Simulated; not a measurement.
## HfSeS (1T monolayer (Janus)): G0W0 under other settings

Aim: change settings of a G0W0 run on HfSeS (1T monolayer (Janus)) and see what moves.

Main program and level: unnamed code; G0W0 on PBE, plane waves, PAW; PAW set soft_1.

## Step 1: The starting structure

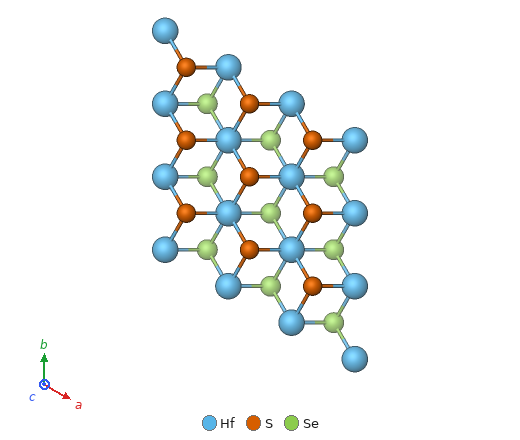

The cell as given, from above (hafnium blue, sulfur orange, selenium green). 3×3×1 cells are drawn. Some periodic images of atoms are drawn too.

The cell holds 3 atoms: 1 Hf, 1 S and 1 Se. Cell: a = 3.718 Å, b = 3.718 Å, c = 29.200 Å, α = 90.0°, β = 90.0°, γ = 120.0°. Vacuum lies along c.

The structure was relaxed with PBE. The runs that relaxed it are not among those shown. Spin-orbit coupling is left out unless a step names it. The Coulomb interaction is cut off across the vacuum.

## Step 2: The base run: 6×6×1 mesh, 314 empty bands, screening to 54 eV, PAW set soft_1 files

G0W0 replaces the xc potential by the self-energy, built once from these orbitals. Only a window of levels is corrected, while the sums run over the empty bands that the input names. This step takes PAW set soft_1 files.

Contents of input.yaml:

```yaml
crystal:
  lattice:
    - [3.7179336026, 0.0, 0.0]
    - [-1.8589668013, 3.2198249494, 0.0]
    - [0.0, 0.0, 29.2]
  atoms:
    - { symbol: Hf, position: [0.0, 0.0, 0.5040334804] }
    - { symbol: S, position: [0.3333333333, 0.6666666667, 0.5515380749] }
    - { symbol: Se, position: [0.6666666667, 0.3333333333, 0.4484619251] }
  periodic: [true, true, false]
kpoints:
  mp_grid: { grid: [6, 6, 1] }
hamiltonian:
  xc: pbe
  pseudopotentials: { kind: paw, paw: { folder: soft_1 } }
scf:
  occupations: { method: fixed }
gw:
  n_empty_bands: 314
  ecut_chi: 54.0
  qp_bands: [v2, c2]
  qp_kpoints: band_edges
  screening: { model: contour_deformation }
```

The run is started by

```bash
dft run input.yaml --threads 4 --pin off --max-ram 17510MiB --backend cpu --events-out ev --progress --plain --runs-dir out
```

Numbers of over 12 decimals in the logs are rounded to 6 here.

The log of the run:

```text
Engine: dft, aarch64-unknown-linux-gnu
Pseudopotentials: kind: paw
Pseudopotential: Hf, paw, valence charge 26, recommended cutoff 420 eV (normal), soft_1/Hf.paw
Pseudopotential: S, paw, valence charge 6, recommended cutoff 420 eV (normal), soft_1/S.paw
Pseudopotential: Se, paw, valence charge 16, recommended cutoff 420 eV (normal), soft_1/Se.paw
Functional definition: PBE
  parameter kappa = 0.804
  parameter beta = 0.066725
  exchange = pbe_x(kappa = kappa, mu = beta*pi^2/3)
  correlation = pbe_c(beta = beta)
Crystal: 3 atoms, lattice volume = 349.556 Å³
Basis set: ecut = 420 eV, 6865 PW (Γ)
Bands: 29, of which v1, the nominal top of the filled ones, is band 24 counted from 1 (23 counted from 0)
Symmetry: 6 space group operations
Space group: P3m1 (ITA 156), of the structure as read, at distance tolerance 7.0e-5 Å
k-points: 7 of 36 (time reversal used)
Non-local potential: Hf, projectors of the file, l = 0: 3, l = 1: 2, l = 2: 2, l = 3: 3
Non-local potential: S, projectors of the file, l = 0: 2, l = 1: 2, l = 2: 1
Non-local potential: Se, projectors of the file, l = 0: 2, l = 1: 2, l = 2: 3, l = 3: 1
PAW form: soft (Blöchl's): semilocal exchange-correlation on the pseudo side does not see the compensation charge
PAW one-centre angular grid: Hf, 590 points (default); XC on 64 Gauss nodes
PAW one-centre angular grid: S, 110 points (default); XC on 64 Gauss nodes
PAW one-centre angular grid: Se, 590 points (default); XC on 64 Gauss nodes
Initial density: superposition of atomic densities (neutral atoms: chi_scale 0, normalization atom)
Initial wavefunctions: pseudopotential atomic-orbital guess
Functional: x = pbe(κ = 0.804, μ = 0.219515), c = pbe(β = 0.066725)
SCF iter   1: F=—  HF=-22098.471166 eV  |F-HF|=—  |Δ(HF+E_count)|=         —  Δρ=2.16e-2  dr2=2.71e0  ethr=3.10e-3  ⟨swp⟩=6.7  Hψ=928  notcnv=0  defer=19
preconditioner: auto → Resta (q_TF=auto, 1.960 Å⁻¹)  ε∞=1.8  [insulator: Δε(μ)=1.671 eV  Ē_g=11.834 eV  n_scr=24 (ndim 8)  ℏωp=10.9 eV  f_vac=0.770  ε∞_Penn≈1.8  vacuum switching on, ρ_ref=1.0e-2 e/Å³]
SCF iter   2: F=—  HF=-22097.785603 eV  |F-HF|=—  |Δ(HF+E_count)|=   6.86e-1  Δρ=9.05e-3  dr2=4.46e-1  ethr=3.10e-3  ⟨swp⟩=4.9  Hψ=491  notcnv=0  defer=19
SCF iter   3: F=—  HF=-22097.718932 eV  |F-HF|=—  |Δ(HF+E_count)|=   6.67e-2  Δρ=5.08e-3  dr2=1.32e-1  ethr=9.30e-4  ⟨swp⟩=4.0  Hψ=410  notcnv=0  defer=20
SCF iter   4: F=—  HF=-22097.712599 eV  |F-HF|=—  |Δ(HF+E_count)|=   6.33e-3  Δρ=2.51e-3  dr2=7.17e-2  ethr=2.76e-4  ⟨swp⟩=3.7  Hψ=366  notcnv=0  defer=21
SCF iter   5: F=—  HF=-22097.707952 eV  |F-HF|=—  |Δ(HF+E_count)|=   4.65e-3  Δρ=1.34e-3  dr2=1.24e-2  ethr=1.49e-4  ⟨swp⟩=4.0  Hψ=342  notcnv=0  defer=21
[...]
k-point 1: bands = [... 20 lower, -8.5445, -7.4364, -6.5631, -6.4226, -4.3250, -3.4335, -3.0066, -1.5181, ... 1 higher]
  k-point 2: bands = [... 20 lower, -8.5544, -8.4591, -6.9656, -6.8886, -4.7992, -2.6526, -2.4566, -0.7461, ... 1 higher]
  k-point 6: bands = [... 20 lower, -9.2790, -8.0045, -7.9051, -7.8104, -3.5050, -2.8984, -2.6150, -0.6564, ... 1 higher]
--- G₀W₀: contour deformation, 7 samples at zero and on the imaginary axis and 2 off it, 36 q-points, 314 empty bands' worth ---
  eigenvalues of the whole cell's RPA ε∞ on this k-mesh (on a slab, of 1 + 4πα/V) = 1.1619, 3.8855, 3.8855; static W/v taken at q = 0 is 0.473438
  band pass: the eigensolver left bands unlocked in 1 slot; of largest residual, k=6: 1 band unlocked, the lowest band 342 (counted from 1), max residual 1.72e-3 eV over all its bands; `*` marks the rows of those k-points, and any row can be off: every row's sums read bands of every k-point
  gw.qp_kpoints: band_edges: 6 of 7 stored k-points solved, in 1 pass; an edge of the gap read off the rows below is read off those points alone
    valence top: of the k-points left out ik 5 came nearest to being solved in a further pass, in band 24 (counted from 1, as in the quasiparticle table): it holds the edge there only if its correction is more favourable than any solved in that band by at least 1.489 eV; those differ by 0.120 eV
    conduction bottom: of the k-points left out ik 5 came nearest to being solved in a further pass, in band 25 (counted from 1, as in the quasiparticle table): it holds the edge there only if its correction is more favourable than any solved in that band by at least 0.868 eV; those differ by 0.105 eV
    ik  band        ε_KS         Σx   Σc(E_QP)       V_xc       Z   E_QP_lin       E_QP  E_QP is
     0    23     -5.8134   -18.0344     1.6634   -16.0558  0.7231    -6.1325    -6.1286  root
     0    24     -5.8134   -18.0344     1.6634   -16.0558  0.7231    -6.1325    -6.1286  root
     0    25     -4.1931   -10.7641    -4.3422   -15.8367  0.7156    -3.4347    -3.4627  root
     0    26     -4.1931   -10.7641    -4.3422   -15.8367  0.7156    -3.4347    -3.4627  root
     1    23     -6.5631   -17.3715     2.1189   -14.8189  0.7095    -7.0056    -6.9968  root
     1    24     -6.4226   -17.4685     1.5822   -15.5490  0.7163    -6.7648    -6.7599  root
     1    25     -4.3250   -10.4065    -4.1312   -15.2249  0.7180    -3.6137    -3.6377  root
     1    26     -3.4335   -11.2579    -4.4550   -16.4395  0.6992    -2.6795    -2.7070  root
[...]
4    23     -7.3659   -17.2686     1.9709   -14.9170  0.6937    -7.7527    -7.7466  root
     4    24     -6.6630   -17.7485     2.2062   -15.1223  0.7064    -7.0912    -7.0830  root
     4    25     -3.9490   -10.3241    -4.3593   -15.3674  0.7086    -3.2396    -3.2650  root
     4    26     -3.5255   -10.6843    -4.1270   -15.4846  0.7055    -2.8275    -2.8523  root
     6    23     -7.9051   -17.6013     2.7654   -14.3259  0.6838    -8.4297    -8.4151  root *
     6    24     -7.8104   -17.7691     2.5040   -14.8416  0.6774    -8.2458    -8.2339  root *
     6    25     -3.5050   -10.1811    -4.7985   -15.6958  0.7063    -2.7597    -2.7888  root *
     6    26     -2.8984   -11.0285    -4.7296   -16.4964  0.6912    -2.1267    -2.1601  root *
[key lines of the parts left out:]
SCF converged after 10 iterations
Free energy (F): -22097.707628 eV
Fermi energy:    -5.813362 eV
```

Run time: 2.3 min. Hardware: 4 threads of Arm Neoverse V2, shared host; peak memory 3.1 GiB; 8.7 min of CPU time.

This step gave:

```
bands summed                                 : 338
plane waves in the screening matrix          : 299
q-points in the mesh                         : 36
G0W0 gap on the mesh                         : 1.794 eV
k of the valence top                         : 0, 0, 0
k of the conduction bottom                   : 0, -0.5, 0
starting gap on the mesh                     : 0.8536 eV
Z at the valence top                         : 0.7231
Z at the conduction bottom                   : 0.7232
least direct G0W0 gap on the computed points : 2.666 eV
```

The gap on the mesh goes from 0.85 eV to 1.79 eV, a correction of +0.94 eV. Between the two edge states, bare exchange in place of the xc potential would open the gap by 6.27 eV, and correlation takes back 5.33 eV.

## Step 3: Variant: frequency model

Changes to input.yaml since step 2:

```diff
@@ -22,2 +22,2 @@
   qp_kpoints: band_edges
-  screening: { model: contour_deformation }
+  screening: { model: godby_needs }
```

The log of the run:

```text
[...]
Crystal: 3 atoms, lattice volume = 349.556 Å³
Basis set: ecut = 420 eV, 6865 PW (Γ)
Bands: 29, of which v1, the nominal top of the filled ones, is band 24 counted from 1 (23 counted from 0)
[... 1 set-up line as in the run before ...]
[...]
k-points: 7 of 36 (time reversal used)
[...]
SCF iter   1: F=—  HF=-22098.471166 eV  |F-HF|=—  |Δ(HF+E_count)|=         —  Δρ=2.16e-2  dr2=2.71e0  ethr=3.10e-3  ⟨swp⟩=6.7  Hψ=928  notcnv=0  defer=19
[...]
SCF iter  10: F=-22097.707628 eV  HF=-22097.707628 eV  |F-HF|=6.09e-9  |Δ(HF+E_count)|=   4.03e-8  Δρ=4.03e-6  dr2=3.31e-8  ethr=2.08e-10  ⟨swp⟩=19.3  Hψ=1185  notcnv=0
SCF 1 converged in 10 iterations: F = -22097.707628 eV  dr2 = 3.31e-8
[...]
NSCF: frozen V_eff on 7 k-points
[...]
G₀W₀ screening: q 1/7
[... further progress lines ...]
SCF converged after 10 iterations
Free energy (F): -22097.707628 eV
[...]
Internal energy: -22097.707628 eV  (E = F + TS)
E sigma→0 (E₀):  -22097.707628 eV
Fermi energy:    -5.813362 eV
[...]
--- Band table (eV; the first three rows and the last of 7) ---
  k-point 0: bands = [... 20 lower, -8.6576, -6.9589, -5.8134, -5.8134, -4.1931, -4.1931, -3.5630, -1.2544, ... 1 higher]
  k-point 1: bands = [... 20 lower, -8.5445, -7.4364, -6.5631, -6.4226, -4.3250, -3.4335, -3.0066, -1.5181, ... 1 higher]
  k-point 2: bands = [... 20 lower, -8.5544, -8.4591, -6.9656, -6.8886, -4.7992, -2.6526, -2.4566, -0.7461, ... 1 higher]
  k-point 6: bands = [... 20 lower, -9.2790, -8.0045, -7.9051, -7.8104, -3.5050, -2.8984, -2.6150, -0.6564, ... 1 higher]
--- G₀W₀: ω_p = 38.4903 eV, 36 q-points, 314 empty bands' worth ---
[...]
GN-PPA: 1532950/3568777 pairs with Re ω̃² < 0 across q-mesh
[...]
0    23     -5.8134   -18.0344     1.6322   -16.0558  0.7840    -6.1608    -6.1599  root
     0    24     -5.8134   -18.0344     1.6322   -16.0558  0.7840    -6.1608    -6.1599  root
     0    25     -4.1931   -10.7641    -4.3197   -15.8367  0.7922    -3.4353    -3.4402  root
     0    26     -4.1931   -10.7641    -4.3197   -15.8367  0.7922    -3.4353    -3.4402  root
     1    23     -6.5631   -17.3715     2.0477   -14.8189  0.7814    -7.0703    -7.0681  root
     1    24     -6.4226   -17.4685     1.5157   -15.5490  0.7830    -6.8277    -6.8264  root
     1    25     -4.3250   -10.4065    -4.1167   -15.2249  0.7928    -3.6190    -3.6232  root
     1    26     -3.4335   -11.2579    -4.3745   -16.4395  0.7881    -2.6206    -2.6265  root
[...]
4    23     -7.3659   -17.2686     1.8512   -14.9170  0.7778    -7.8687    -7.8663  root
     4    24     -6.6630   -17.7485     2.1372   -15.1223  0.7789    -7.1543    -7.1521  root
     4    25     -3.9490   -10.3241    -4.3211   -15.3674  0.7912    -3.2221    -3.2267  root
     4    26     -3.5255   -10.6843    -4.0606   -15.4846  0.7903    -2.7810    -2.7859  root
     6    23     -7.9051   -17.6013     2.6145   -14.3259  0.7735    -8.5706    -8.5660  root *
     6    24     -7.8104   -17.7691     2.3458   -14.8416  0.7738    -8.3951    -8.3921  root *
     6    25     -3.5050   -10.1811    -4.7499   -15.6958  0.7919    -2.7346    -2.7402  root *
     6    26     -2.8984   -11.0285    -4.6074   -16.4964  0.7866    -2.0307    -2.0379  root *
```

Run time: 2.3 min. Hardware: 4 threads; peak memory 3.1 GiB.

The G0W0 gap on the mesh is 1.818 eV.

Against the base:

```
        setting                 base       variant
frequency model  contour deformation  plasmon pole
```

```
                                    quantity  variant   base
                    starting gap on the mesh    0.854  0.854
                        G0W0 gap on the mesh    1.818  1.794
least direct G0W0 gap on the computed points    2.720  2.666
                        Z at the valence top    0.784  0.723
                  Z at the conduction bottom    0.793  0.723
```

## Step 4: Results

```json
{
 "base": "1.79 eV, 2.3 min",
 "frequency model": "1.82 eV, 2.3 min"
}
```

In words: Frequency model: the gap moves by +0.02 eV. All runs here use a coarse mesh and modest cutoffs; they test settings and are not final values. The mesh in the plane is coarse for a sheet; gap and any exciton binding can still move on denser ones. The many-body steps are scalar-relativistic: spin-orbit coupling is not in them.

[Paths, hosts, dates, memory and timing lines, banners, echoed tables and standing remarks are left out of the program output.]

[Logs are printed without paths, hosts, clocks, repeated set-up lines and the standing remarks that a program may print on its own settings, such as how far it seeks lower states.]

[Runs of the session that timed out or met a known fault of the program may be left out.]

[Cells called generated may have been cut or substituted from an entry of the Crystallography Open Database or the Materials Project.]

[Hosts, paths, dates, database ids (printed as entryN), source tags and the programs' standing remarks are cut or masked in the printed files.]
